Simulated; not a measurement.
# Run report: CH9AsSi, molecular dynamics (part 2 of 2)

The same run, continued: CH9AsSi; RKS PBE0-D4/def2-SVP. Some settings of this run were made unusual or wrong on purpose.

Geometry of the input (Å):
```
Si -1.4571  0.5664  0.1332
C  0.1680  1.4899  0.1839
H  -1.6663  -0.0645  -1.1986
H  -1.4911  -0.5066  1.1639
H  -2.5946  1.4915  0.3901
H  0.3694  -1.9617  -1.0985
As 1.5186  -2.6237  -0.3526
H  0.3221  1.9491  1.1629
H  1.0023  0.8125  -0.0105
H  0.1872  2.2808  -0.5691
H  1.1555  -1.9164  0.9447
H  2.4861  -1.5173  -0.7492
```

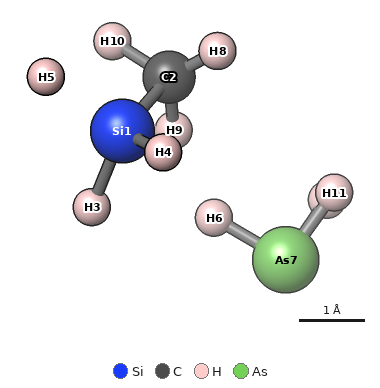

The geometry at step 17 of the log (ball-and-stick view, seen at a tilt; atoms are numbered from 1 in the order of the input).

### Trajectory as extended XYZ, continued
```
12
Properties=species:S:1:pos:R:3:forces:R:3 step=9 time_fs=9.0 energy=-69873.54781 temperature=3536.3
Si   -1.5236    0.4645    0.1186    3.4462  -5.5397  -1.2117
C     0.2277    1.0946    0.2305   -1.5347   2.8743   2.8872
H    -1.2590    0.0374   -1.6148   -0.6361   0.2054   2.3765
H    -1.9784   -0.8909    1.0446    0.9364   1.6451  -1.3440
H    -2.6831    1.0951    0.1296   -3.5600   2.9947   0.1136
H     0.3978   -0.8735   -1.2325    1.4174  -2.6439   1.1737
As    1.4790   -2.4602   -0.3144   -2.4357   3.0418   1.4270
H     0.7022    1.5566    1.1073   -0.8561  -0.2409   1.7414
H     0.8731    0.2315    0.3006    0.8975  -0.1653  -2.1964
H     0.0487    2.1611   -0.1010    1.3036  -1.2375  -2.0915
H     1.4481   -1.5346    1.3333   -0.6465  -1.6600  -2.1384
H     2.5744   -1.5098   -0.1767    1.6679   0.7260  -0.7375
12
Properties=species:S:1:pos:R:3:forces:R:3 step=10 time_fs=10.0 energy=-69873.76229 temperature=3385.5
Si   -1.5196    0.4497    0.1134    3.1941  -5.3131  -1.0623
C     0.2380    1.0615    0.2295   -0.7795   1.2725   3.7671
H    -1.2620    0.0205   -1.5597   -0.6192   0.1767   2.1276
H    -1.9767   -0.8851    1.0199    0.8585   1.4833  -1.1988
H    -2.6688    1.1043    0.1035   -3.4605   2.9738   0.0945
H     0.4515   -0.8461   -1.1788    1.4724  -2.8004   1.0914
As    1.4717   -2.4490   -0.3154   -0.9253   3.9418   1.5101
H     0.7157    1.5080    1.1316   -0.8874  -0.6143   1.2888
H     0.8269    0.1177    0.2896    0.4280   1.0039  -2.0815
H     0.0549    2.1110   -0.0454    1.1935  -0.2727  -2.5806
H     1.5408   -1.5520    1.2944   -0.9620  -1.5693  -1.9181
H     2.6574   -1.4985   -0.0809    0.4874  -0.2823  -1.0382
12
Properties=species:S:1:pos:R:3:forces:R:3 step=11 time_fs=11.0 energy=-69874.55055 temperature=4714.7
Si   -1.5173    0.4332    0.1094    0.8629  -3.7883  -0.7266
C     0.2344    1.0316    0.2307   -0.0767  -0.1059   4.8507
H    -1.2840    0.0124   -1.4531   -0.6217   0.0338   1.4693
H    -1.9843   -0.8621    1.0103    0.8251   1.2992  -1.0694
H    -2.7081    1.1589    0.1067   -1.5119   1.8009   0.1283
H     0.5021   -0.8390   -1.0982    1.5673  -2.9429   0.9207
As    1.4660   -2.4356   -0.3198   -0.0169   4.1535   1.5450
H     0.6892    1.4296    1.1995   -1.0027  -0.9550   0.3275
H     0.7694    0.0273    0.2352    0.3058   1.8810  -1.7525
H     0.0950    2.0615   -0.0217    1.0440   0.7702  -2.7793
H     1.6041   -1.5862    1.2375   -1.1803  -1.4206  -1.6013
H     2.7263   -1.4979    0.0049   -0.1948  -0.7259  -1.3123
12
Properties=species:S:1:pos:R:3:forces:R:3 step=12 time_fs=12.0 energy=-69875.37111 temperature=5365.2
Si   -1.5160    0.4224    0.1059   -1.5203  -1.8920   0.5377
C     0.2263    1.0059    0.2396    0.0183  -1.2285   5.6651
H    -1.3066   -0.0194   -1.3115   -0.5928  -0.3118  -0.1694
H    -2.0049   -0.8171    1.0044    0.8095   1.0024  -0.8385
H    -2.7720    1.2386    0.1516    0.3939   0.5265   0.0128
H     0.5608   -0.8463   -0.9929    1.6315  -3.0869   0.5849
As    1.4599   -2.4209   -0.3280    0.3755   3.8795   1.3051
H     0.6173    1.3247    1.2850   -0.8665  -0.9649  -0.5980
H     0.7170   -0.0169    0.1474    0.4764   2.1411  -1.2261
H     0.1463    2.0083   -0.0244    1.0030   1.9207  -2.8083
H     1.6313   -1.6211    1.1459   -1.2988  -1.1904  -0.9459
H     2.7669   -1.5131    0.0774   -0.4296  -0.7956  -1.5194
12
Properties=species:S:1:pos:R:3:forces:R:3 step=13 time_fs=13.0 energy=-69875.72353 temperature=5133.0
Si   -1.5102    0.4198    0.1030   -3.3349   0.1796   2.8776
C     0.2170    0.9824    0.2499   -0.2238  -0.7469   6.1011
H    -1.3165   -0.0602   -1.1655   -0.4228  -1.2002  -2.9936
H    -2.0350   -0.7460    0.9923    0.7364   0.5232  -0.4127
H    -2.8247    1.3250    0.1961    1.5083  -0.3088  -0.2168
H     0.6514   -0.8545   -0.9013    1.5892  -3.2796   0.1432
As    1.4544   -2.4054   -0.3357    0.4084   3.1248   0.3688
H     0.5366    1.2188    1.3592   -0.5546  -0.7889  -1.4969
H     0.6686   -0.0098    0.0340    0.8950   1.6687  -0.6347
H     0.1887    1.9683   -0.0563    1.0310   2.1442  -2.4537
H     1.6515   -1.6621    1.0322   -1.3579  -0.6599   0.3577
H     2.7836   -1.5562    0.1156   -0.2742  -0.6564  -1.6402
12
Properties=species:S:1:pos:R:3:forces:R:3 step=14 time_fs=14.0 energy=-69875.77801 temperature=5075.8
Si   -1.5042    0.4200    0.1053   -4.3407   2.0491   4.1600
C     0.2110    0.9578    0.2678   -0.7176   1.6483   5.5777
H    -1.3218   -0.1082   -1.0749   -0.2833  -2.0924  -5.0078
H    -2.0752   -0.6643    0.9735    0.5634  -0.1163   0.2021
H    -2.8698    1.4008    0.2283    2.0872  -0.7726  -0.4113
H     0.7617   -0.8776   -0.8541    1.3956  -3.1895  -0.1265
As    1.4504   -2.3884   -0.3405    0.1310   1.6839  -1.3103
H     0.4531    1.1052    1.4078   -0.0216  -0.4582  -1.8512
H     0.6498    0.0549   -0.0893    1.4129   0.4164  -0.4065
H     0.2525    1.9507   -0.1011    0.8621   0.9635  -1.4119
H     1.6910   -1.7162    0.9372   -1.3181   0.2586   2.2680
H     2.7858   -1.6269    0.1193    0.2291  -0.3910  -1.6823
12
Properties=species:S:1:pos:R:3:forces:R:3 step=15 time_fs=15.0 energy=-69875.75790 temperature=5670.9
Si   -1.5036    0.4185    0.1089   -4.0377   3.0867   2.3334
C     0.2093    0.9349    0.2962   -0.7635   3.2351   2.6591
H    -1.3205   -0.1618   -1.0683   -0.4474  -1.8521  -4.3613
H    -2.1087   -0.5742    0.9379    0.0638  -1.1745   1.1737
H    -2.9176    1.4766    0.2630    2.3570  -1.0351  -0.5638
H     0.8739   -0.9404   -0.8385    0.9347  -2.2557  -0.1650
As    1.4467   -2.3713   -0.3438   -0.3764  -0.5036  -3.4437
H     0.3540    0.9808    1.4035    0.8820   0.0228  -0.6788
H     0.6853    0.1471   -0.2199    1.2621  -0.1996  -0.1184
H     0.3328    1.9443   -0.1637    0.2673  -0.5970   0.2090
H     1.7432   -1.7698    0.8585   -1.0221   1.4198   4.6621
H     2.7792   -1.6900    0.1223    0.8801  -0.1469  -1.7063
12
Properties=species:S:1:pos:R:3:forces:R:3 step=16 time_fs=16.0 energy=-69874.87117 temperature=5270.2
Si   -1.5077    0.4140    0.1095   -2.7479   4.0162  -1.0375
C     0.2080    0.9105    0.3277    0.3731   2.8463  -3.3579
H    -1.3234   -0.2060   -1.1163   -0.7086  -1.0346  -2.6202
H    -2.1430   -0.4609    0.9083   -0.9564  -2.7509   2.5994
H    -2.9445    1.5501    0.2904    2.4439  -1.1811  -0.6818
H     1.0079   -1.0532   -0.8397   -0.0805   0.4247  -0.6727
As    1.4423   -2.3570   -0.3446   -0.8614  -4.1703  -5.1433
H     0.2666    0.8664    1.3640    1.7444   0.3146   2.3397
H     0.7624    0.2149   -0.3410   -0.0615   0.4814   1.3696
H     0.4014    1.9310   -0.2430   -0.4106  -1.5397   1.7991
H     1.8049   -1.8196    0.7964   -0.3940   2.5759   7.0909
H     2.7663   -1.7425    0.1183    1.6595   0.0176  -1.6853
12
Properties=species:S:1:pos:R:3:forces:R:3 step=17 time_fs=17.0 energy=-69872.93768 temperature=4978.0
Si   -1.5130    0.4069    0.1124   -1.0710   4.9070  -4.1700
C     0.2133    0.8877    0.3663    1.4966   2.5305  -8.5362
H    -1.3497   -0.2403   -1.1817   -0.8373  -0.3074  -1.0096
H    -2.1946   -0.3424    0.8988   -2.2340  -4.0919   4.0751
H    -2.9679    1.6123    0.3080    2.5145  -1.2714  -0.7682
H     1.1331   -1.1805   -0.8458   -1.4345   5.4911  -2.3599
As    1.4351   -2.3476   -0.3450   -0.6111  -9.1774  -4.0633
H     0.2110    0.7603    1.3505    2.1014   0.0685   5.0135
H     0.8470    0.2633   -0.4384   -1.3133   0.8235   2.8906
H     0.4679    1.9119   -0.2782   -0.8918  -1.7640   2.7722
H     1.8839   -1.8943    0.7841    0.1460   2.7888   7.8191
H     2.7698   -1.7934    0.1056    2.1345   0.0027  -1.6635
12
Properties=species:S:1:pos:R:3:forces:R:3 step=18 time_fs=18.0 energy=-69871.83786 temperature=4213.0
Si   -1.5197    0.4000    0.1154   -0.0680   4.8087  -5.3250
C     0.2206    0.8730    0.4097    1.8836   2.1316  -8.5813
H    -1.3828   -0.2438   -1.2435   -0.8454   0.0954   0.0182
H    -2.2583   -0.2510    0.9193   -2.6906  -4.2099   4.4282
H    -2.9914    1.6420    0.3504    2.5052  -1.2055  -0.9001
H     1.2492   -1.2474   -0.8746   -1.6881   9.5194  -4.0454
As    1.4255   -2.3439   -0.3469    0.5540 -11.8669  -0.0409
H     0.1939    0.6635    1.4046    2.1443   0.0651   3.6623
H     0.9208    0.3094   -0.5112   -1.9818   0.6450   3.7243
H     0.5217    1.8842   -0.2609   -1.1430  -1.5483   3.1871
H     1.9660   -1.9862    0.8430   -0.2335   1.9434   5.4993
H     2.8161   -1.8335    0.1010    1.5631  -0.3781  -1.6267
12
Properties=species:S:1:pos:R:3:forces:R:3 step=19 time_fs=19.0 energy=-69872.04600 temperature=4673.3
Si   -1.5297    0.3977    0.1171   -0.4476   3.6038  -4.4613
C     0.2226    0.8666    0.4498    1.8701   1.1973  -5.4367
H    -1.4068   -0.2274   -1.3031   -0.8495   0.3186   0.7741
H    -2.3422   -0.1800    0.9799   -1.6945  -3.1990   3.2053
H    -3.0030    1.6444    0.4032    2.4542  -1.0335  -1.0746
H     1.3696   -1.2393   -0.9228   -0.6719   8.8461  -3.6956
As    1.4138   -2.3447   -0.3513    1.1019 -10.1106   2.4539
H     0.2011    0.5835    1.5183    2.0427   0.8098  -0.0599
H     0.9858    0.3608   -0.5455   -2.2755   0.2388   3.9456
H     0.5623    1.8552   -0.2200   -1.2910  -1.1968   3.3116
H     2.0416   -2.0661    0.9334   -0.9531   1.3506   2.5261
H     2.8773   -1.8745    0.0991    0.7140  -0.8251  -1.4887
12
Properties=species:S:1:pos:R:3:forces:R:3 step=20 time_fs=20.0 energy=-69872.44860 temperature=5416.2
Si   -1.5430    0.4018    0.1189   -1.7395   2.1787  -2.6097
C     0.2283    0.8666    0.4903    1.5582   0.3825  -3.2917
H    -1.4304   -0.2118   -1.3657   -0.8397   0.4926   1.4644
H    -2.4612   -0.1269    1.0769    0.2556  -1.9165   1.0498
H    -3.0081    1.6316    0.4431    2.4219  -0.8310  -1.2457
H     1.4585   -1.1824   -0.9761   -0.1225   5.4764  -1.9025
As    1.4021   -2.3477   -0.3565    1.8361  -6.2138   2.5172
H     0.1896    0.5131    1.6278    1.9694   1.3582  -2.1957
H     1.0396    0.4294   -0.5440   -2.3899  -0.3026   3.8842
H     0.6136    1.8300   -0.1345   -1.4325  -0.6561   3.1601
H     2.0986   -2.1387    1.0239   -1.4435   1.1458   0.5657
H     2.9463   -1.9317    0.0668   -0.0736  -1.1141  -1.3963
12
Properties=species:S:1:pos:R:3:forces:R:3 step=21 time_fs=21.0 energy=-69872.45126 temperature=6245.6
Si   -1.5612    0.4111    0.1183   -2.7020   1.3434  -0.9670
C     0.2366    0.8641    0.5340    0.7554  -0.3699  -1.9936
H    -1.4589   -0.2048   -1.4108   -0.8026   0.6076   1.8898
H    -2.6043   -0.0946    1.1849    1.8345  -1.2067  -0.5947
H    -3.0096    1.5882    0.4807    2.4130  -0.5625  -1.4484
H     1.5204   -1.0779   -1.0409   -0.1999   1.6683   0.0553
As    1.3932   -2.3526   -0.3592    3.0286  -2.1162   1.6297
H     0.1637    0.4607    1.7114    2.0395   1.5163  -3.0777
H     1.0648    0.5296   -0.5280   -2.3116  -1.1017   3.6981
H     0.6704    1.7913   -0.0076   -1.4399   0.4374   2.7329
H     2.1386   -2.1894    1.1056   -1.7363   1.0219  -0.5753
H     3.0302   -2.0065   -0.0220   -0.8786  -1.2378  -1.3491
12
Properties=species:S:1:pos:R:3:forces:R:3 step=22 time_fs=22.0 energy=-69871.88632 temperature=5958.0
Si   -1.5849    0.4201    0.1139   -2.8349   1.1937   0.0554
C     0.2389    0.8508    0.5745    0.0953  -1.0829  -0.9377
H    -1.4823   -0.1958   -1.4285   -0.7972   0.6325   2.0343
H    -2.7360   -0.0543    1.2856    2.5048  -1.0459  -1.3287
H    -3.0061    1.5625    0.5170    2.3961  -0.3828  -1.6465
H     1.5902   -0.9826   -1.1302   -0.4246  -0.4900   1.1442
As    1.3854   -2.3567   -0.3620    4.0480   0.2127   1.0960
H     0.1611    0.4193    1.7691    1.9657   1.4438  -3.4687
H     1.0847    0.6296   -0.4833   -2.2664  -1.8580   3.3399
H     0.7227    1.7553    0.1511   -1.2845   1.6927   2.2069
H     2.1765   -2.2278    1.1806   -1.8691   0.9401  -1.2950
H     3.1031   -2.0810   -0.1281   -1.5331  -1.2560  -1.2000
12
Properties=species:S:1:pos:R:3:forces:R:3 step=23 time_fs=23.0 energy=-69871.49361 temperature=5582.4
Si   -1.6107    0.4295    0.1134   -2.5894   1.3867   0.5182
C     0.2387    0.8333    0.6095   -0.2452  -1.7048  -0.4638
H    -1.4955   -0.1956   -1.4275   -0.8117   0.6355   2.0858
H    -2.8421   -0.0003    1.3624    2.6559  -1.0940  -1.5259
H    -3.0008    1.5615    0.5245    2.3797  -0.3278  -1.7641
H     1.6618   -0.9179   -1.2225   -0.6073  -1.3793   1.6365
As    1.3774   -2.3581   -0.3681    4.7709   1.1488   0.8408
H     0.1766    0.3693    1.7692    1.7744   1.2164  -3.2662
H     1.0927    0.6818   -0.3998   -2.3402  -2.2382   2.8613
H     0.7769    1.7268    0.3425   -1.0391   2.6364   1.8116
H     2.2101   -2.2691    1.2491   -1.8842   0.8993  -1.7449
H     3.1702   -2.1581   -0.2298   -2.0638  -1.1790  -0.9892
12
Properties=species:S:1:pos:R:3:forces:R:3 step=24 time_fs=24.0 energy=-69871.46654 temperature=5547.2
Si   -1.6339    0.4407    0.1145   -2.4250   1.4611   0.7061
C     0.2428    0.8139    0.6419    0.0085  -0.7869  -0.6401
H    -1.5088   -0.2322   -1.4214   -0.7698   0.7345   2.1900
H    -2.9258    0.0362    1.4113    2.7246  -1.0914  -1.5618
H    -3.0094    1.5533    0.4930    2.4039  -0.3147  -1.7931
H     1.7155   -0.8608   -1.2881   -0.7045  -1.7981   1.8437
As    1.3694   -2.3547   -0.3763    5.2577   1.5279   0.7194
H     0.2005    0.3096    1.7204    1.5358   0.7879  -2.4260
H     1.0738    0.7044   -0.2770   -2.1981  -2.4604   2.0219
H     0.8514    1.7167    0.5389   -1.4832   2.0951   1.7517
H     2.2282   -2.3000    1.3091   -1.8372   0.8451  -2.0487
H     3.2408   -2.2371   -0.3224   -2.5127  -1.0001  -0.7632
12
Properties=species:S:1:pos:R:3:forces:R:3 step=25 time_fs=25.0 energy=-69871.48868 temperature=5036.1
Si   -1.6568    0.4468    0.1117   -2.2819   1.2995   0.8120
C     0.2448    0.7928    0.6730    0.3082   1.4167  -1.1974
H    -1.5294   -0.2931   -1.4246   -0.6940   0.8999   2.3439
H    -2.9795    0.0401    1.4648    2.7044  -1.0113  -1.5904
H    -3.0256    1.5289    0.4512    2.4581  -0.3317  -1.7740
H     1.7643   -0.8235   -1.3219   -0.7979  -1.9535   1.9081
As    1.3590   -2.3477   -0.3820    5.5064   1.6595   0.5901
H     0.2358    0.2367    1.6288    1.2213  -0.0884  -0.4662
H     1.0600    0.7108   -0.1431   -1.5502  -2.4564   0.6151
H     0.8987    1.7348    0.7138   -2.3471   0.6223   1.4849
H     2.2327   -2.3057    1.3480   -1.7593   0.7706  -2.2354
H     3.2995   -2.3018   -0.4301   -2.7680  -0.8274  -0.4907
```

### Outcome

| quantity | value |
| --- | --- |
| outcome | finished |
| mean temperature over the second half | 5292 K |
| trajectory | 25 steps, 25 fs |
| ensemble | nvt_langevin |
| temperature in the input | 8000 K |
| time step | 1.0 fs |
| potential energy (last step) | −69871.4887 eV |
| mean-field energy (last step) | −69871.2785 eV |
| dispersion energy (last step) | −0.2102 eV |
| SCF solution under orbital rotations (last step) | stable |
| largest force (length of the vector) (last step) | 5.781 eV/Å |
| dipole moment (last step) | 1.28 D |
| hardware | 4 threads of Intel Xeon @ 2.50GHz, 180 GiB of memory available, shared host |
| wall time | 79 s (CPU time 4.5 min) |
| peak memory | 0.51 GiB |

### Diagnosis

The input was spoiled on purpose: far too hot. The run converged all the same; its numbers are those of the faulty input and shouldn't be used. So short a trajectory is not equilibrated. The logged temperature at the start can lie below the typed one, since it is counted over all degrees of freedom. The mean temperature stays far from the 8000 K of the thermostat over the second half: the run isn't equilibrated.
